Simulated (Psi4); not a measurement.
## C2H6AlN: energy and gradient calculation (part 2 of 2)

C2H6AlN, SMILES CC#[N+][AlH3-]; B3LYP/6-31G*, RKS (Psi4 1.11). The geometry comes from this level: PBE0-D4/def2-TZVP.

What the program printed, continued
```
 #  #
 Irrep: 1
      1:    3.776730991742050
      2:    3.674778622812607
      3:    3.076502808173266
      4:    3.281511626053730
      5:    0.907443059206433
      6:    0.907467919765341
      7:    0.907439465344050
      8:    0.966442779125790
      9:    0.966421541070169
     10:    0.966405110793458

  Wiberg Bond Indices using Orthogonal Lowdin Orbitals:

  Irrep: 1 Size: 10 x 10

                 1                   2                   3                   4                   5

    1     0.00000000000000     1.15636379485583     0.09173537743562     0.01129215623072     0.90721284625743
    2     1.15636379485583     0.00000000000000     2.96024241795814     0.06087768174471     0.02875965540187
    3     0.09173537743562     2.96024241795814     0.00000000000000     0.57357865281959     0.02644219277200
    4     0.01129215623072     0.06087768174471     0.57357865281959     0.00000000000000     0.00049468187480
    5     0.90721284625743     0.02875965540187     0.02644219277200     0.00049468187480     0.00000000000000
    6     0.90717521817539     0.02886682853398     0.02633023947077     0.00049296867490     0.00553670967615
    7     0.90743781275145     0.02831915736519     0.02661387025872     0.00049158219103     0.00552774937784
    8     0.00050168747905     0.01426005120602     0.01240238183977     0.95403944475525     0.00028197371912
    9     0.00048007240057     0.01426197705974     0.01199029529043     0.95502305710510     0.00085862733814
   10     0.00046845751210     0.01425034170691     0.01172025341413     0.95608704742859     0.00007318107715

                 6                   7                   8                   9                  10

    1     0.90717521817539     0.90743781275145     0.00050168747905     0.00048007240057     0.00046845751210
    2     0.02886682853398     0.02831915736519     0.01426005120602     0.01426197705974     0.01425034170691
    3     0.02633023947077     0.02661387025872     0.01240238183977     0.01199029529043     0.01172025341413
    4     0.00049296867490     0.00049158219103     0.95403944475525     0.95502305710510     0.95608704742859
    5     0.00553670967615     0.00552774937784     0.00028197371912     0.00085862733814     0.00007318107715
    6     0.00000000000000     0.00555289470927     0.00085713597420     0.00007288352282     0.00027926656291
    7     0.00555289470927     0.00000000000000     0.00007366014785     0.00028087340467     0.00085860627123
    8     0.00085713597420     0.00007366014785     0.00000000000000     0.00970153787501     0.00942221617986
    9     0.00007288352282     0.00028087340467     0.00970153787501     0.00000000000000     0.00938825948379
   10     0.00027926656291     0.00085860627123     0.00942221617986     0.00938825948379     0.00000000000000

  Atomic Valences:

 #  #
 Irrep: 1
      1:    3.982667423098159
      2:    4.306201905832377
      3:    3.741055681259170
      4:    3.512377272824671
      5:    0.975187617494494
      6:    0.975164145300386
      7:    0.975156206477243
      8:    1.001540089176118
      9:    1.002057583480257
     10:    1.002547629636674

	total time  =         11 seconds =       0.18 minutes

         ------------------------------------------------------------
                                   SCF GRAD
         ------------------------------------------------------------

  ==> Geometry <==

    Molecular point group: c1
    Full point group: C1

    Geometry (in Bohr), charge = 0, multiplicity = 1:

       Center              X                  Y                   Z               Mass
    ------------   -----------------  -----------------  -----------------  -----------------
         C           -2.318405235319     3.567079740628    -2.800437779012    12.000000000000
         C           -1.080634625319     1.656944580628    -1.303396749012    12.000000000000
         N           -0.098354985319     0.142896010628    -0.115892849012    14.003074004430
         AL           1.648318874681    -2.530310569372     1.989073080988    26.981538530000
         H           -3.262134465319     4.916722140628    -1.559643609012     1.007825032230
         H           -3.714723875319     2.684199700628    -4.034617919012     1.007825032230
         H           -0.923031465319     4.558619040628    -3.950147159012     1.007825032230
         H            0.587237654681    -5.003584119372     0.610895820988     1.007825032230
         H            0.498231554681    -1.840182589372     4.699129310988     1.007825032230
         H            4.523915114681    -1.761192039372     1.456737230988     1.007825032230

  Nuclear repulsion =  131.584283595478723

  ==> Basis Set <==

  Basis Set: 6-31G*
    Blend: 6-31G*
    Number of shells: 38
    Number of basis functions: 76
    Number of Cartesian functions: 76
    Spherical Harmonics?: false
    Max angular momentum: 2

  ==> DirectJKGrad: Integral-Direct SCF Gradients <==

    Gradient:                    1
    J tasked:                  Yes
    K tasked:                  Yes
    wK tasked:                  No
    Integrals threads:           1
    Schwarz Cutoff:          1E-12

  ==> DFT Potential <==

   => LibXC <=

    Version 7.1.2

   => Composite Functional: B3LYP <=

    B3LYP Hyb-GGA Exchange-Correlation Functional

    Deriv               =              1
    GGA                 =           TRUE
    Meta                =          FALSE

    Exchange Hybrid     =           TRUE
    MP2 Hybrid          =          FALSE

   => Exchange Functionals <=

    0.0800   Slater exchange
    0.7200         Becke 88

   => Exact (HF) Exchange <=

    0.2000               HF

   => Correlation Functionals <=

    0.1900   Vosko, Wilk & Nusair (VWN5_RPA)
    0.8100   Lee, Yang & Parr

   => LibXC Density Thresholds  <==

    XC_HYB_GGA_XC_B3LYP:  1.00E-15

   => Molecular Quadrature <=

    Radial Scheme          =       TREUTLER
    Pruning Scheme         =           NONE
    Nuclear Scheme         =       TREUTLER

    Blocking Scheme        =         OCTREE
    BS radius alpha        =              1
    Pruning alpha          =              1
    Radial Points          =             99
    Spherical Points       =            590
    Total Points           =         556600
    Total Blocks           =           3955
    Max Points             =            256
    Max Functions          =             75
    Weights Tolerance      =       1.00E-15

  -Total Gradient:
     Atom            X                  Y                   Z
    ------   -----------------  -----------------  -----------------
       1        0.002325683671    -0.003523010501     0.002841607597
       2        0.008084235538    -0.012456891048     0.009764187990
       3       -0.010643947565     0.016374414768    -0.012855668877
       4       -0.001679880422     0.002558745565    -0.002018011429
       5        0.001333246980    -0.001951587863    -0.000635420133
       6        0.001719953652     0.000131386203     0.001660580698
       7       -0.000856172831    -0.001611362076     0.001600513484
       8        0.000106790092     0.000492972551     0.000135924041
       9        0.000113109531    -0.000003146723    -0.000495450745
      10       -0.000501830684    -0.000012734966     0.000002688927

	total time  =          3 seconds =       0.05 minutes

    Psi4 run time: 0:00:13.35
```

File result.json
```
{
 "driver": "gradient",
 "model": {
  "method": "b3lyp",
  "basis": "6-31G*"
 },
 "success": true,
 "return_result": [0.0023256836708448955, -0.0035230105008483524, 0.0028416075968817033, 0.008084235538309337, -0.012456891048006291, 0.009764187990328854, -0.010643947565133094, 0.01637441476760526, -0.012855668876577131, -0.0016798804219414053, 0.0025587455653823116, -0.00201801142936826, 0.0013332469796672741, -0.0019515878625112337, -0.0006354201334596438, 0.0017199536524740988, 0.00013138620270695955, 0.0016605806984826277, -0.0008561728309172678, -0.0016113620764120484, 0.0016005134838496526, 0.00010679009204361822, 0.0004929725506370719, 0.00013592404063600405, 0.00011310953137017021, -3.1467226024525785e-06, -0.0004954507446742057, -0.0005018306843708464, -1.2734965834215045e-05, 2.688926976728706e-06],
 "properties": {
  "calcinfo_nbasis": 76,
  "calcinfo_nmo": 76,
  "calcinfo_nalpha": 19,
  "calcinfo_nbeta": 19,
  "calcinfo_natom": 10,
  "nuclear_repulsion_energy": 131.58428359547872,
  "return_energy": -376.99298794834476,
  "return_gradient": [0.0023256836708448955, -0.0035230105008483524, 0.0028416075968817033, 0.008084235538309337, -0.012456891048006291, 0.009764187990328854, -0.010643947565133094, 0.01637441476760526, -0.012855668876577131, -0.0016798804219414053, 0.0025587455653823116, -0.00201801142936826, 0.0013332469796672741, -0.0019515878625112337, -0.0006354201334596438, 0.0017199536524740988, 0.00013138620270695955, 0.0016605806984826277, -0.0008561728309172678, -0.0016113620764120484, 0.0016005134838496526, 0.00010679009204361822, 0.0004929725506370719, 0.00013592404063600405, 0.00011310953137017021, -3.1467226024525785e-06, -0.0004954507446742057, -0.0005018306843708464, -1.2734965834215045e-05, 2.688926976728706e-06],
  "scf_one_electron_energy": -777.7351074872727,
  "scf_two_electron_energy": 300.3187153160375,
  "scf_xc_energy": -31.16087937258836,
  "scf_dipole_moment": [-1.4857713241693165, 2.2828025858323313, -1.7935637786177834],
  "scf_total_energy": -376.99298794834476,
  "scf_total_gradient": [0.0023256836708448955, -0.0035230105008483524, 0.0028416075968817033, 0.008084235538309337, -0.012456891048006291, 0.009764187990328854, -0.010643947565133094, 0.01637441476760526, -0.012855668876577131, -0.0016798804219414053, 0.0025587455653823116, -0.00201801142936826, 0.0013332469796672741, -0.0019515878625112337, -0.0006354201334596438, 0.0017199536524740988, 0.00013138620270695955, 0.0016605806984826277, -0.0008561728309172678, -0.0016113620764120484, 0.0016005134838496526, 0.00010679009204361822, 0.0004929725506370719, 0.00013592404063600405, 0.00011310953137017021, -3.1467226024525785e-06, -0.0004954507446742057, -0.0005018306843708464, -1.2734965834215045e-05, 2.688926976728706e-06],
  "scf_iterations": 11
 }
}
```

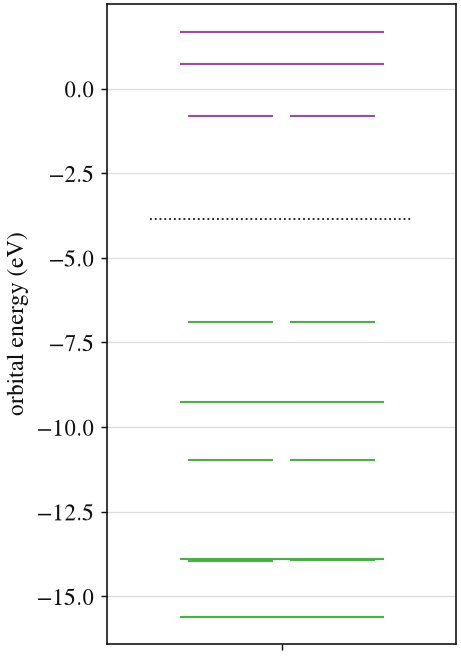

Orbital energies near the frontier; the dotted line parts filled from empty levels, and levels within 0.02 eV of each other stand side by side. Highest filled −6.90 eV, lowest empty −0.80 eV, 6.10 eV apart.

The run was set up as follows.

The input (input.json)
```
{
 "schema_name": "qcschema_input",
 "schema_version": 1,
 "molecule": {
  "schema_name": "qcschema_molecule",
  "schema_version": 2,
  "symbols": ["C", "C", "N", "Al", "H", "H", "H", "H", "H", "H"],
  "geometry": [-1.88878126, 2.91830405, -2.2990408, -0.65101065, 1.00816889, -0.80199977, 0.33126899, -0.50587968, 0.38550413, 2.07794285, -3.17908626, 2.49047006, -2.83251049, 4.26794645, -1.05824663, -3.2850999, 2.03542401, -3.53322094, -0.49340749, 3.90984335, -3.44875018, 1.01686163, -5.65235981, 1.1122928, 0.92785553, -2.48895828, 5.20052629, 4.95353909, -2.40996773, 1.95813421],
  "molecular_charge": 0,
  "molecular_multiplicity": 1,
  "fix_symmetry": "c1"
 },
 "driver": "gradient",
 "model": {
  "method": "b3lyp",
  "basis": "6-31G*"
 },
 "keywords": {
  "reference": "rks",
  "puream": false,
  "e_convergence": 1e-09,
  "d_convergence": 1e-08,
  "scf_type": "pk",
  "dft_radial_points": 99,
  "dft_spherical_points": 590,
  "scf_properties": ["WIBERG_LOWDIN_INDICES", "MAYER_INDICES", "QUADRUPOLE"]
 }
}
```

Launched with:
```bash
psi4 --qcschema input.json -n 1 --memory 2200MB
```

Summary

```tsv
quantity	value
outcome	converged
total energy	−376.992988 hartree
basis functions	76
largest force	1.202 eV/Å
HOMO	−6.90 eV
LUMO	−0.80 eV
dipole moment	8.29 D
hardware	1 thread of Intel Xeon (Granite Rapids), 64 GiB of memory available, shared host
wall time	15 s
peak memory	1.3 GiB
```
